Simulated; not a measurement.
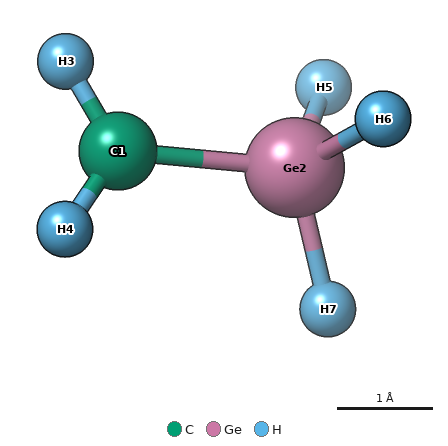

CH₅Ge (multiplicity 2), before the relaxation. The picture is a ball-and-stick view, seen at a tilt.

The start comes from PBE-D4/def2-SVP.

Theory: UKS PBE0-D4/def2-TZVP.

Input file:
```yaml
crystal:
  periodic: [false, false, false]
  atoms:
    - {symbol: C, position_ang: [-0.236209, -1.148592, 0.108472]}
    - {symbol: Ge, position_ang: [0.177084, 0.725377, -0.095145]}
    - {symbol: H, position_ang: [-1.194285, -1.572946, -0.234465]}
    - {symbol: H, position_ang: [0.451804, -1.847563, 0.611810]}
    - {symbol: H, position_ang: [-0.437923, 1.273688, -1.411722]}
    - {symbol: H, position_ang: [-0.413566, 1.562165, 1.079935]}
    - {symbol: H, position_ang: [1.714395, 0.939871, -0.104486]}
basis:
  gaussian: {orbitals: def2-TZVP}
magnetization: {spin_polarized: true, initial_magnetization: 1}
hamiltonian: {xc: pbe0, dispersion: d4}
relax: {f_tol: 0.005, max_steps: 150}
```

Q: What does the optimiser find from here?

A: Over 4 geometry steps the energy falls by 0.019 eV. Largest force component: 0.54 eV/Å at the start, 0.00047 eV/Å at the end. The largest move after the best rigid fit is that of H4, 0.025 Å. By element the largest moves are H 0.025 Å, C 0.009 Å, Ge 0.003 Å. Among the contacts that change: C1–H3 1.103 → 1.084 Å, Ge2–H6 1.559 → 1.543 Å, Ge2–H5 1.553 → 1.538 Å, C1–Ge2 1.930 → 1.920 Å.

Step by step:

| step | E − E(0), eV | largest force component, eV/Å |
| --- | --- | --- |
| 0 | 0.0000 | 0.5405 |
| 1 | -0.0179 | 0.1408 |
| 2 | -0.0188 | 0.0149 |
| 3 | -0.0188 | 0.0087 |
| 4 | -0.0188 | 0.0005 |

Final geometry:

```xyz
7

C    -0.2359   -1.1395    0.1092
Ge    0.1747    0.7246   -0.0929
H    -1.1738   -1.5613   -0.2341
H     0.4396   -1.8263    0.6066
H    -0.4322    1.2607   -1.4006
H    -0.4095    1.5452    1.0755
H     1.6985    0.9287   -0.1094
```

Time and hardware: the PBE0-D4/def2-TZVP relaxation behind this (7 atoms in its input) needed 13 s of wall time on 2 threads (processor not recorded). The program was a development build.
